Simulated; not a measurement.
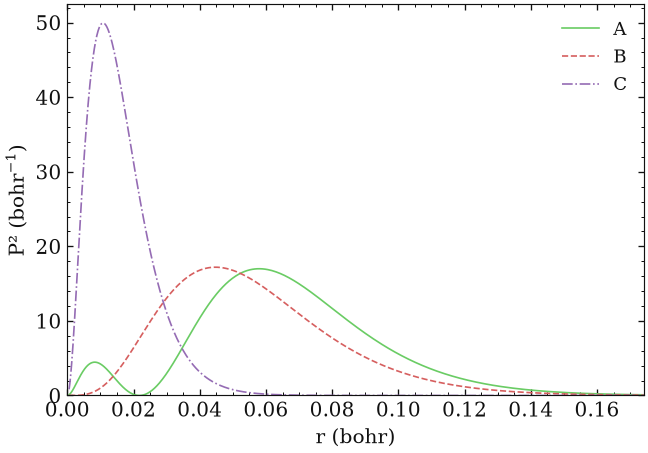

The neptunium ion Np⁸³⁺ in the configuration [Ne]. Method: non-relativistic Kohn-Sham, LDA (Slater exchange, Perdew-Wang correlation), spin-polarised, spherical densities, point nucleus; computed with the in-house radial solver.

```
Z 93
configuration [Ne]
relativity non-relativistic
functional lda,pw
spin polarised
nucleus point
```

The plot shows the radial probability densities P² of 2p, 2s and 1s.

Which curve belongs to which orbital?

Answer. A is 2s; B is 2p; C is 1s. 1s: outer maximum at 0.0108 bohr, ⟨r⟩ = 0.0163 bohr, 0 nodes, eigenvalue −111.0 keV; 2p: outer maximum at 0.0448 bohr, ⟨r⟩ = 0.0564 bohr, 0 nodes, eigenvalue −25.19 keV; 2s: outer maximum at 0.0579 bohr, ⟨r⟩ = 0.0670 bohr, 1 node, eigenvalue −25.63 keV.

The run behind this needed 0.05 s of wall time on one thread (processor not recorded).
